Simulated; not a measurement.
# I(V) of Li(100) / 5 layers LiCl / Li(100)

Wanted: I(V), the biased transmission and the potential profile of Li(100) / 5 layers LiCl / Li(100).

Main program and level: unnamed code; plane-wave DFT, PBE+D3(BJ), PAW files; relaxation of a short slab with its lowest layers held, in the first sound run; inputs show where later runs differ.

### 1. The starting structure

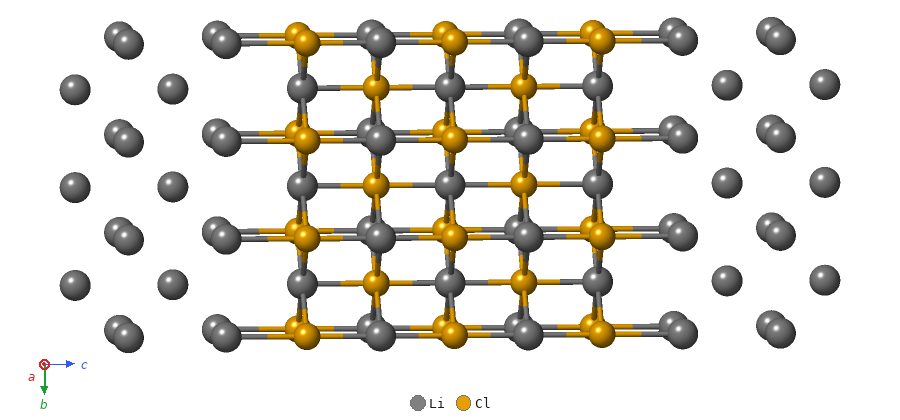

Start, viewed from the side, with the c axis across the page; lithium grey, chlorine orange. 1×3×1 cells are drawn. Some periodic images of atoms are drawn too.

The cell holds 18 atoms: 13 Li and 5 Cl. Its edges and angles: a = 3.510 Å, b = 3.510 Å, c = 41.933 Å, α = 90.0°, β = 90.0°, γ = 90.0°. It derives from LiCl and Li. Vacuum lies along c.

### 2. Relaxing the junction's middle

The distances at the junction aren't known in advance. A short slab of four layers a side finds them cheaply; its lowest layers are held. D3(BJ) dispersion is added in case the barrier binds weakly; it also acts between the metal's atoms, where it tends to overbind.

input.yaml reads:

```yaml
crystal:
  lattice:
    - [3.51, 0.0, 0.0]
    - [0.0, 3.51, 0.0]
    - [0.0, 0.0, 41.933338148]
  atoms:
    - { symbol: Li, position: [0.5, 0.5, 0.1430842443] }
    - { symbol: Li, position: [0.0, 0.0, 0.1849363858] }
    - { symbol: Li, position: [0.5, 0.5, 0.2267885272] }
    - { symbol: Li, position: [0.0, 0.0, 0.2686406687] }
    - { symbol: Cl, position: [0.0, 0.0, 0.3377980534] }
    - { symbol: Li, position: [0.5, 0.5, 0.3377980534] }
    - { symbol: Cl, position: [0.5, 0.5, 0.4010134962] }
    - { symbol: Li, position: [0.0, 0.0, 0.4010134962] }
    - { symbol: Cl, position: [0.0, 0.0, 0.4642289389] }
    - { symbol: Li, position: [0.5, 0.5, 0.4642289389] }
    - { symbol: Cl, position: [0.5, 0.5, 0.5274443817] }
    - { symbol: Li, position: [0.0, 0.0, 0.5274443817] }
    - { symbol: Cl, position: [0.0, 0.0, 0.5906598244] }
    - { symbol: Li, position: [0.5, 0.5, 0.5906598244] }
    - { symbol: Li, position: [0.0, 0.0, 0.6598172092] }
    - { symbol: Li, position: [0.5, 0.5, 0.7016693506] }
    - { symbol: Li, position: [0.0, 0.0, 0.7435214921] }
    - { symbol: Li, position: [0.5, 0.5, 0.7853736335] }
kpoints:
  mp_grid: { grid: [7, 7, 1] }
hamiltonian:
  xc: pbe
  dispersion: d3bj
scf:
  occupations: { method: fermi_dirac, width: 0.1 }
relax:
  f_tol: 0.03
  max_steps: 80
  constraints: [{ sites: [0, 1] }]
output:
  write_potential: true
  write_density: true
  volumetric_format: npy
```

The run is started by

```sh
> dft run input.yaml --threads 8 --pin off --max-ram 14336MiB --backend cpu --events-out ev --progress --plain --runs-dir out
```

Numbers of over 12 decimals in the logs are rounded to 6 here.

The program printed:

```text
Warning: crystal.symmetry: narrowed to the stabiliser of the relax constraints — unitary ops 16 → 8; lowered at sites 0, 1, 16, 17 (the operations that carried what is held of a site onto what its image site leaves free; the constrained walk keeps no symmetry that its constraints do not admit)
Engine: dft, x86_64-unknown-linux-gnu
Pseudopotentials: kind: paw
Pseudopotential: Li, paw, valence charge 3, recommended cutoff 420 eV (normal), Li.paw
Pseudopotential: Cl, paw, valence charge 7, recommended cutoff 420 eV (normal), Cl.paw
Functional definition: PBE
  parameter kappa = 0.804
  parameter beta = 0.066725
  exchange = pbe_x(kappa = kappa, mu = beta*pi^2/3)
  correlation = pbe_c(beta = beta)
Crystal: 18 atoms, lattice volume = 516.623 Å³
Basis set: ecut = 420 eV, 10073 PW (Γ), exchange–correlation on 48×48×576 points (8 copies of the dense FFT grid, shifted against one another)
Bands: 55, of which v1, the nominal top of the filled ones, is band 37 counted from 1 (36 counted from 0)
Symmetry: 8 space group operations
k-points: 10 of 49
Non-local potential: Li, projectors of the file, l = 0: 3, l = 1: 2, l = 2: 1
Non-local potential: Cl, projectors of the file, l = 0: 2, l = 1: 2, l = 2: 2
PAW form: soft (Blöchl's): semilocal exchange-correlation on the pseudo side does not see the compensation charge
PAW one-centre angular grid: Li, 110 points (default); XC on 64 Gauss nodes
PAW one-centre angular grid: Cl, 110 points (default); XC on 64 Gauss nodes
Initial density: superposition of atomic densities (neutral atoms: chi_scale 0, normalization atom), corrected by the library's trained network
Initial wavefunctions: pseudopotential atomic-orbital guess
Functional: x = pbe(κ = 0.804, μ = 0.219515), c = pbe(β = 0.066725)
SCF iter   1: F=—  HF=-8078.477852 eV  |F-HF|=—  |Δ(HF+E_count)|=         —  Δρ=1.30e-3  dr2=5.53e-1  ethr=1.77e-3  ⟨swp⟩=11.3  Hψ=3213  notcnv=0  defer=21
preconditioner: auto → LDOS  [metal: Δε(μ)=0.161 eV  Ē_g=7.644 eV  σ=0.100 eV  W_gap=0.37  n_scr=70 (ndim 8)  ℏωp=10.1 eV  f_vac=0.278  D(μ)=4.90/eV (n_scr^D=16)  β→1.0]
SCF iter   2: F=—  HF=-8078.463492 eV  |F-HF|=—  |Δ(HF+E_count)|=   1.44e-2  Δρ=1.60e-3  dr2=9.25e-2  ethr=7.48e-4  ⟨swp⟩=3.4  Hψ=894  notcnv=0  defer=61
SCF iter   3: F=—  HF=-8078.443656 eV  |F-HF|=—  |Δ(HF+E_count)|=   1.98e-2  Δρ=6.61e-4  dr2=6.80e-3  ethr=1.25e-4  ⟨swp⟩=3.3  Hψ=1042  notcnv=0  defer=44
SCF iter   4: F=—  HF=-8078.442573 eV  |F-HF|=—  |Δ(HF+E_count)|=   1.08e-3  Δρ=2.13e-4  dr2=9.23e-4  ethr=9.19e-6  ⟨swp⟩=2.0  Hψ=692  notcnv=0  defer=46
SCF iter   5: F=—  HF=-8078.442542 eV  |F-HF|=—  |Δ(HF+E_count)|=   3.10e-5  Δρ=1.18e-4  dr2=1.77e-4  ethr=1.25e-6  ⟨swp⟩=2.0  Hψ=673  notcnv=0  defer=46
SCF iter   6: F=-8078.442533 eV  HF=-8078.442531 eV  |F-HF|=2.04e-6  |Δ(HF+E_count)|=   1.08e-5  Δρ=2.74e-5  dr2=1.12e-5  ethr=3.04e-8  ⟨swp⟩=8.9  Hψ=3655  notcnv=0
SCF 1 converged in 6 iterations: F = -8078.442533 eV  dr2 = 1.12e-5
  greatest PAW one-centre occupation: 1.000 electrons in one spin orbital (limit 2), on the Li atom at site 17 (counted from 0), in its partial waves of l = 0
relax step   1: F+E_penalty+E_count = -8078.44253283 eV  Δ(F+E_penalty+E_count) = +0.000e0 eV  max|allowed force component| = 1.650e-1 eV/Å  Δτ_max = 0.0000 Å  (6 SCF iters, dr2 threshold 2.25e-5 eV, accepted)
Initial density: handed on by an earlier stage of this run
Initial wavefunctions: those handed on with the density
iter 1 solved again at ethr=6.66e-4 eV; its pass at ethr=3.10e-3 eV (dr2=4.93e-1 eV) is discarded
SCF iter   1: F=—  HF=-8078.522115 eV  |F-HF|=—  |Δ(HF+E_count)|=         —  Δρ=1.67e-3  dr2=4.94e-1  ethr=6.66e-4  ⟨swp⟩=1.0  Hψ=1888  notcnv=0  defer=50
preconditioner: auto → LDOS  [metal: Δε(μ)=0.040 eV  Ē_g=7.924 eV  σ=0.100 eV  W_gap=0.10  n_scr=70 (ndim 8)  ℏωp=10.1 eV  f_vac=0.282  D(μ)=4.91/eV (n_scr^D=16)  β→1.0]
SCF iter   2: F=—  HF=-8078.500305 eV  |F-HF|=—  |Δ(HF+E_count)|=   2.18e-2  Δρ=1.19e-3  dr2=2.62e-2  ethr=6.66e-4  ⟨swp⟩=2.8  Hψ=814  notcnv=0  defer=45
SCF iter   3: F=—  HF=-8078.497862 eV  |F-HF|=—  |Δ(HF+E_count)|=   2.44e-3  Δρ=8.89e-4  dr2=1.37e-2  ethr=3.54e-5  ⟨swp⟩=2.3  Hψ=917  notcnv=0  defer=43
SCF iter   4: F=—  HF=-8078.494992 eV  |F-HF|=—  |Δ(HF+E_count)|=   2.87e-3  Δρ=2.20e-4  dr2=1.22e-3  ethr=1.85e-5  ⟨swp⟩=2.0  Hψ=663  notcnv=0  defer=43
SCF iter   5: F=—  HF=-8078.494980 eV  |F-HF|=—  |Δ(HF+E_count)|=   1.24e-5  Δρ=1.42e-4  dr2=4.41e-4  ethr=1.65e-6  ⟨swp⟩=2.0  Hψ=707  notcnv=0  defer=43
SCF iter   6: F=—  HF=-8078.494882 eV  |F-HF|=—  |Δ(HF+E_count)|=   9.72e-5  Δρ=2.95e-5  dr2=1.14e-5  ethr=5.95e-7  ⟨swp⟩=2.0  Hψ=652  notcnv=0  defer=43
SCF iter   7: F=—  HF=-8078.494889 eV  |F-HF|=—  |Δ(HF+E_count)|=   6.84e-6  Δρ=1.16e-5  dr2=2.34e-6  ethr=2.30e-9  ⟨swp⟩=10.2  Hψ=3902  notcnv=0
SCF iter   8: F=-8078.494889 eV  HF=-8078.494890 eV  |F-HF|=9.60e-7  |Δ(HF+E_count)|=   9.65e-7  Δρ=9.24e-6  dr2=1.30e-6  ethr=2.30e-9  ⟨swp⟩=9.6  Hψ=3535  notcnv=0
SCF 2 converged in 8 iterations: F = -8078.494889 eV  dr2 = 1.30e-6
relax step   2: F+E_penalty+E_count = -8078.49488932 eV  Δ(F+E_penalty+E_count) = -5.236e-2 eV  max|allowed force component| = 7.600e-2 eV/Å  Δτ_max = 0.1944 Å  (8 SCF iters, dr2 threshold 1.70e-6 eV, accepted)
iter 1 solved again at ethr=9.72e-4 eV; its pass at ethr=3.10e-3 eV (dr2=7.19e-1 eV) is discarded
SCF iter   1: F=—  HF=-8078.557717 eV  |F-HF|=—  |Δ(HF+E_count)|=         —  Δρ=1.88e-3  dr2=7.23e-1  ethr=9.72e-4  ⟨swp⟩=1.0  Hψ=1927  notcnv=0  defer=35
preconditioner: auto → LDOS  [metal: Δε(μ)=0.053 eV  Ē_g=8.091 eV  σ=0.100 eV  W_gap=0.13  n_scr=70 (ndim 8)  ℏωp=10.1 eV  f_vac=0.286  D(μ)=4.82/eV (n_scr^D=16)  β→1.0]
SCF iter   2: F=—  HF=-8078.534989 eV  |F-HF|=—  |Δ(HF+E_count)|=   2.27e-2  Δρ=1.16e-3  dr2=2.73e-2  ethr=9.72e-4  ⟨swp⟩=2.9  Hψ=677  notcnv=0  defer=36
SCF iter   3: F=—  HF=-8078.532691 eV  |F-HF|=—  |Δ(HF+E_count)|=   2.30e-3  Δρ=7.84e-4  dr2=1.41e-2  ethr=3.69e-5  ⟨swp⟩=2.4  Hψ=904  notcnv=0  defer=36
SCF iter   4: F=—  HF=-8078.529630 eV  |F-HF|=—  |Δ(HF+E_count)|=   3.06e-3  Δρ=1.93e-4  dr2=8.69e-4  ethr=1.90e-5  ⟨swp⟩=2.0  Hψ=659  notcnv=0  defer=36
SCF iter   5: F=—  HF=-8078.529616 eV  |F-HF|=—  |Δ(HF+E_count)|=   1.44e-5  Δρ=8.36e-5  dr2=1.12e-4  ethr=1.17e-6  ⟨swp⟩=2.0  Hψ=675  notcnv=0  defer=36
SCF iter   6: F=—  HF=-8078.529619 eV  |F-HF|=—  |Δ(HF+E_count)|=   3.05e-6  Δρ=2.79e-5  dr2=1.66e-5  ethr=1.52e-7  ⟨swp⟩=2.0  Hψ=693  notcnv=0  defer=36
SCF iter   7: F=—  HF=-8078.529619 eV  |F-HF|=—  |Δ(HF+E_count)|=   3.73e-7  Δρ=1.25e-5  dr2=2.24e-6  ethr=2.24e-8  ⟨swp⟩=2.0  Hψ=935  notcnv=0  defer=37
[...]
relax step  11: F+E_penalty+E_count = -8078.67929235 eV  Δ(F+E_penalty+E_count) = -1.371e-2 eV  max|allowed force component| = 1.094e-1 eV/Å  Δτ_max = 0.1905 Å  (9 SCF iters, dr2 threshold 1.36e-6 eV, accepted)
relax step  12: F+E_penalty+E_count = -8078.69476040 eV  Δ(F+E_penalty+E_count) = -1.547e-2 eV  max|allowed force component| = 5.113e-2 eV/Å  Δτ_max = 0.1948 Å  (8 SCF iters, dr2 threshold 3.12e-6 eV, accepted)
relax step  13: F+E_penalty+E_count = -8078.70522439 eV  Δ(F+E_penalty+E_count) = -1.046e-2 eV  max|allowed force component| = 3.337e-2 eV/Å  Δτ_max = 0.1947 Å  (10 SCF iters, accepted)
relax step  14: F+E_penalty+E_count = -8078.70938263 eV  Δ(F+E_penalty+E_count) = -4.158e-3 eV  max|allowed force component| = 3.473e-2 eV/Å  Δτ_max = 0.1668 Å  (10 SCF iters, accepted)
relax step  15: F+E_penalty+E_count = -8078.71338929 eV  Δ(F+E_penalty+E_count) = -4.007e-3 eV  max|allowed force component| = 4.295e-2 eV/Å  Δτ_max = 0.1029 Å  (9 SCF iters, accepted)
relax step  16: F+E_penalty+E_count = -8078.71907176 eV  Δ(F+E_penalty+E_count) = -5.682e-3 eV  max|allowed force component| = 6.971e-2 eV/Å  Δτ_max = 0.1912 Å  (8 SCF iters, dr2 threshold 1.84e-6 eV, accepted)
relax step  17: F+E_penalty+E_count = -8078.71046695 eV  Δ(F+E_penalty+E_count) = +8.605e-3 eV  max|allowed force component| = 1.159e-1 eV/Å  Δτ_max = 0.1998 Å  (7 SCF iters, dr2 threshold 4.86e-6 eV, rejected (line search))
relax step  18: F+E_penalty+E_count = -8078.72213966 eV  Δ(F+E_penalty+E_count) = -3.068e-3 eV  max|allowed force component| = 1.108e-2 eV/Å  Δτ_max = 0.0384 Å  (9 SCF iters, accepted)
SCF iter   1: F=—  HF=-8078.722895 eV  |F-HF|=—  |Δ(HF+E_count)|=         —  Δρ=3.51e-4  dr2=1.85e-2  ethr=1.03e-4  ⟨swp⟩=2.3  Hψ=1034  notcnv=0  defer=57
preconditioner: auto → LDOS  [metal: Δε(μ)=0.048 eV  Ē_g=8.223 eV  σ=0.100 eV  W_gap=0.12  n_scr=70 (ndim 8)  ℏωp=10.1 eV  f_vac=0.337  D(μ)=4.61/eV (n_scr^D=16)  β→1.0]
SCF iter   2: F=—  HF=-8078.722800 eV  |F-HF|=—  |Δ(HF+E_count)|=   9.50e-5  Δρ=3.03e-4  dr2=1.80e-3  ethr=2.51e-5  ⟨swp⟩=1.2  Hψ=643  notcnv=0  defer=57
SCF iter   3: F=—  HF=-8078.722360 eV  |F-HF|=—  |Δ(HF+E_count)|=   4.40e-4  Δρ=7.26e-5  dr2=1.29e-4  ethr=2.43e-6  ⟨swp⟩=2.0  Hψ=643  notcnv=0  defer=57
SCF iter   4: F=—  HF=-8078.722341 eV  |F-HF|=—  |Δ(HF+E_count)|=   1.92e-5  Δρ=2.43e-5  dr2=1.46e-5  ethr=1.75e-7  ⟨swp⟩=2.0  Hψ=643  notcnv=0  defer=57
SCF iter   5: F=—  HF=-8078.722426 eV  |F-HF|=—  |Δ(HF+E_count)|=   8.50e-5  Δρ=1.11e-5  dr2=2.14e-6  ethr=1.97e-8  ⟨swp⟩=2.0  Hψ=885  notcnv=0  defer=57
SCF iter   6: F=—  HF=-8078.722426 eV  |F-HF|=—  |Δ(HF+E_count)|=   2.02e-7  Δρ=5.33e-6  dr2=5.60e-7  ethr=2.89e-9  ⟨swp⟩=2.0  Hψ=623  notcnv=0  defer=57
SCF iter   7: F=—  HF=-8078.722426 eV  |F-HF|=—  |Δ(HF+E_count)|=   1.53e-7  Δρ=3.00e-6  dr2=1.37e-7  ethr=7.56e-10  ⟨swp⟩=2.0  Hψ=646  notcnv=0  defer=57
SCF iter   8: F=-8078.722426 eV  HF=-8078.722426 eV  |F-HF|=2.02e-9  |Δ(HF+E_count)|=   5.98e-9  Δρ=6.98e-7  dr2=1.04e-8  ethr=1.35e-10  ⟨swp⟩=8.0  Hψ=2835  notcnv=0
SCF 19 converged in 8 iterations: F = -8078.722426 eV  dr2 = 1.04e-8
relax step  19: F+E_penalty+E_count = -8078.72242595 eV  Δ(F+E_penalty+E_count) = -2.863e-4 eV  max|allowed force component| = 2.744e-2 eV/Å  Δτ_max = 0.0374 Å  (8 SCF iters, accepted)
NSCF: frozen V_eff on 10 k-points
the band table was solved once a step of the walk had ended and its energy, with any forces and stress, was formed, with the checks that follow a solve (3489 applications of the Hamiltonian). They found nothing against the state; the energy, forces and stress were not computed again (output.eigenvalues in the input reference)
WARN: The output density's exchange-correlation potential varies sharply where the density is thin. Do not read a vacuum level from v_tot or v_xc, or from such a field of the output density. On a cell that repeats whose density bears no net charge and no dipole along the vacuum's axis use v_es (v_loc + v_h of the components); under efield.dipole_correction with no amplitude use v_es + v_field, which holds any externa [...]
SCF converged after 8 iterations
Free energy (F): -8078.722426 eV
Harris-Foulkes:  -8078.722426 eV  (|F-HF|=2.02e-9)
Internal energy: -8078.566451 eV  (E = F + TS)
E sigma→0 (E₀):  -8078.644438 eV
Entropy (-TS):   -0.155975 eV (-8.665 meV/atom)
Fermi energy:    1.421318 eV
--- Per-component energies (eV) ---
  E_band       = -1493.432741
  E_kinetic    = 1092.439518
  E_local      = -66929.375188  (includes V_loc(G=0)·N_el)
  E_nonlocal   = -289.218640
  E_hartree    = 32786.037758
  E_xc         = -674.699158
  E_vxc        = -789.478405  (∫ρ·V_xc dr)
  E_paw        = -3570.346039  (= ΣΔE_a)
  E_vpaw       = -149.875414  (= ΣTr[D̂ρ^β])
  E_aug_tail   = 0.000658  (compensation charges beyond the density's cutoff)
  E_ewald      = 29510.062289
  E_disp       = -3.467650  (pairwise vdW)
  E_smearing   = -0.155975  (= −TS)
  E_closure    = -0.000000  (closes the sum)
  Σ components = -8078.722426   (vs F -8078.722426, Δ=0.00e0)
--- Forces (eV/Å), atoms counted from 1 ---
  atom   1  Li     0.00000000     0.00000000     0.06307052
  atom   2  Li     0.00000000     0.00000000    -0.06308411
  atom   3  Li     0.00000000     0.00000000     0.00469920
  atom   4  Li     0.00000000     0.00000000    -0.00098875
  atom   5  Cl     0.00000000     0.00000000    -0.01464596
  atom   6  Li     0.00000000     0.00000000    -0.00535936
  atom   7  Cl     0.00000000     0.00000000     0.02743859
  atom   8  Li     0.00000000     0.00000000    -0.00403877
  atom   9  Cl     0.00000000     0.00000000    -0.01070630
  atom  10  Li    -0.00000000     0.00000000    -0.00292894
  atom  11  Cl    -0.00000000     0.00000000    -0.01285786
  atom  12  Li     0.00000000     0.00000000     0.00437602
  atom  13  Cl     0.00000000     0.00000000     0.01103356
  atom  14  Li    -0.00000000     0.00000000    -0.00016168
  atom  15  Li    -0.00000000     0.00000000    -0.00515217
  atom  16  Li    -0.00000000     0.00000000    -0.00072557
  atom  17  Li    -0.00000000     0.00000000     0.00619557
  atom  18  Li    -0.00000000     0.00000000     0.00388957
  max |Σ_I F_I| component: 5.36e-5 eV/Å
--- Band table (eV; the first three rows and the last of 10) ---
  k-point 0: bands = [... 33 lower, -1.7531, -1.7432, -0.4792, -0.4593, 1.2221, 1.2548, 2.7926, 2.8759, ... 14 higher]
  k-point 1: bands = [... 33 lower, -1.5730, -1.5620, -0.2981, -0.2798, 1.4005, 1.4319, 2.9732, 3.0482, ... 14 higher]
  k-point 2: bands = [... 33 lower, -1.0341, -1.0201, 0.2176, 0.2302, 1.8047, 1.8295, 2.6705, 2.6744, ... 14 higher]
  k-point 9: bands = [... 33 lower, 1.2986, 1.3303, 1.9138, 1.9537, 2.6503, 2.6616, 3.4981, 3.5208, ... 14 higher]
--- Relaxed structure (19 steps of the walk, 18 accepted, 0 SCFs on fresh bases) ---
  F+E_penalty+E_count = -8078.72242595 eV   max|allowed force component| = 2.744e-2 eV/Å
  atoms:
    - { symbol: Li, position: [0.500000, 0.500000, 0.143084] }
    - { symbol: Li, position: [0.0, 0.0, 0.184936] }
    - { symbol: Li, position: [0.500000, 0.500000, 0.218931] }
    - { symbol: Li, position: [0, 0.0, 0.257386] }
    - { symbol: Cl, position: [0, 0.0, 0.314241] }
    - { symbol: Li, position: [0.500000, 0.500000, 0.312759] }
    - { symbol: Cl, position: [0.500000, 0.500000, 0.374568] }
    - { symbol: Li, position: [0, 0.0, 0.375358] }
    - { symbol: Cl, position: [0, 0.0, 0.435503] }
    - { symbol: Li, position: [0.500000, 0.500000, 0.435681] }
    - { symbol: Cl, position: [0.500000, 0.500000, 0.496276] }
    - { symbol: Li, position: [0, 0.0, 0.495740] }
    - { symbol: Cl, position: [0, 0.0, 0.556591] }
    - { symbol: Li, position: [0.500000, 0.500000, 0.558776] }
    - { symbol: Li, position: [0, 0.0, 0.613303] }
    - { symbol: Li, position: [0.500000, 0.500000, 0.651334] }
    - { symbol: Li, position: [0, 0.0, 0.685277] }
    - { symbol: Li, position: [0.500000, 0.500000, 0.725051] }
```

Run time: 73 s. Hardware: 8 threads of Intel Xeon Platinum 8259CL at 2.50GHz (Skylake/Cascade Lake), shared host; peak memory 1.5 GiB; 8.4 min of CPU time.

Relaxation path:

```
step  energy less that of the first step (eV)  largest force component (eV/Å)
   1                                   0.0000                          0.1650
   2                                  -0.0524                          0.0760
   3                                  -0.0871                          0.0573
   4                                  -0.1147                          0.0774
   5                                  -0.1394                          0.0444
   6                                  -0.1576                          0.0321
   7                                  -0.1732                          0.0536
   8                                  -0.1898                          0.0916
   9                                  -0.2034                          0.1414
  10                                  -0.2231                          0.0722
  11                                  -0.2368                          0.1094
  12                                  -0.2522                          0.0511
  13                                  -0.2627                          0.0334
  14                                  -0.2668                          0.0347
  15                                  -0.2709                          0.0430
  16                                  -0.2765                          0.0697
  17                                  -0.2679                          0.1159
  18                                  -0.2796                          0.0111
  19                                  -0.2799                          0.0274
```

Relaxation step 17 was tried and not accepted.

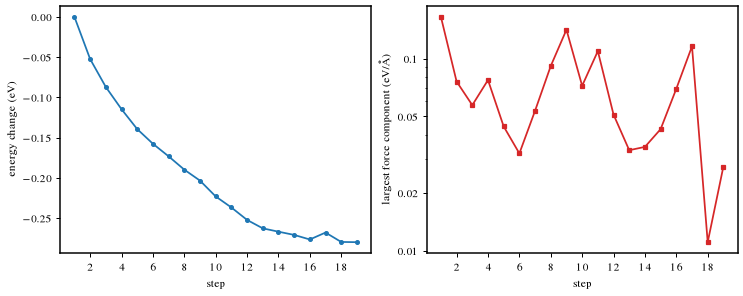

Energy and largest force along the relaxation.

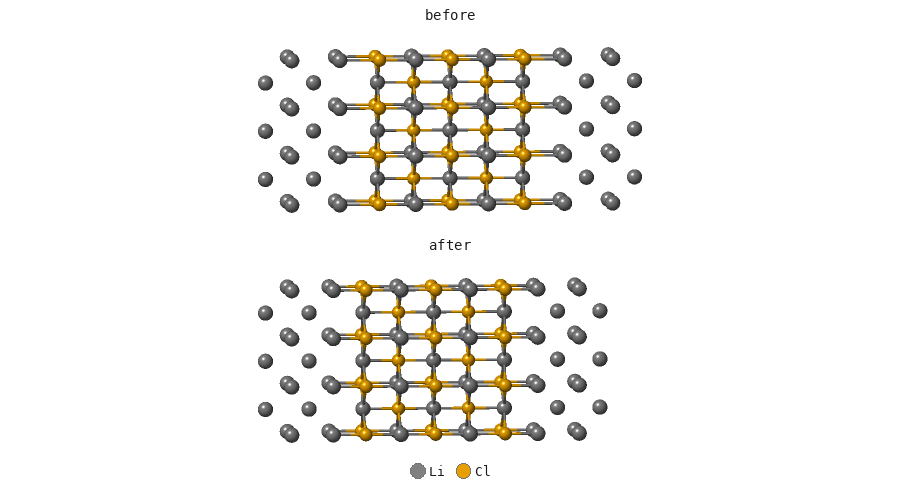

Before and after, at one scale.

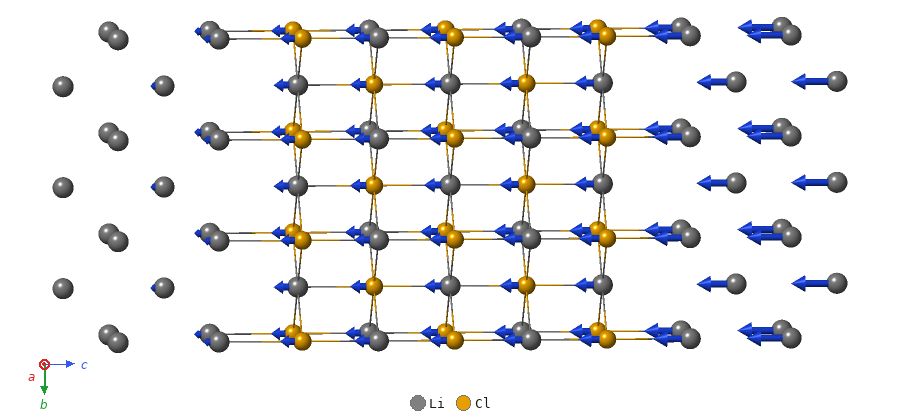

Displacements in the relaxation, scaled; the longest in the cell stands for 2.53 Å. 1×3×1 cells are drawn. Some periodic images of atoms are drawn too.

The atoms that moved most (Å):

```csv
atom,dx,dy,dz,length
Li18,0.000,0.000,-2.530,2.530
Li17,0.000,0.000,-2.442,2.442
Li16,0.000,0.000,-2.111,2.111
Li15,0.000,0.000,-1.950,1.950
Cl13,0.000,0.000,-1.429,1.429
Li14,0.000,0.000,-1.337,1.337
Li12,0.000,0.000,-1.329,1.329
Cl11,0.000,0.000,-1.307,1.307
```

Numbers from this step:

```
free energy             : -8078.7224 eV
energy at zero smearing : -8078.6444 eV
Fermi energy            : 1.421 eV
```

One spacing between layers goes from 2.90 Å at the start to 2.29 Å. The largest force component on a free atom ends at 0.027 eV/Å, under the tolerance of 0.03, after 19 steps.

(Continued in part 2 of 2.)

[Logs are printed without paths, hosts, clocks, repeated set-up lines and the standing remarks that a program may print on its own settings, such as how far it seeks lower states.]

[Hosts, paths, dates, database ids (printed as entryN), source tags and the programs' standing remarks are cut or masked in the printed files.]
